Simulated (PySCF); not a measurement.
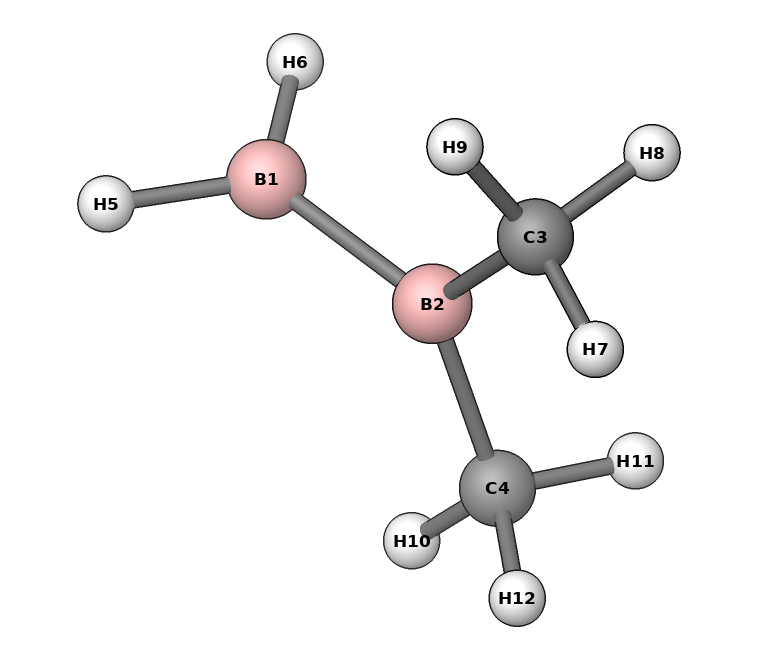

Computed geometry: PBE0-D3(BJ)/def2-SVP optimisation. No frequency run is at hand to confirm it as a minimum. Method: B3LYP/pcJ-1 indirect spin-spin coupling, non-relativistic, gas phase (PySCF 2.14.0). Isotopes: 11B, 13C, 1H.

Give the spin–spin coupling constants of these pairs, with the number of bonds between them: B2/H8, B2/H6, B2/H12, B1/H12.

```tsv
pair	bonds apart	J (Hz)
B2, H8	2	−4.7
B2, H6	2	5.3
B2, H12	2	−5.1
B1, H12	3	3.6
```

The B3LYP/pcJ-1 indirect spin-spin coupling run behind this (12 atoms in its input) took 14 s of wall time on one thread (processor not recorded).
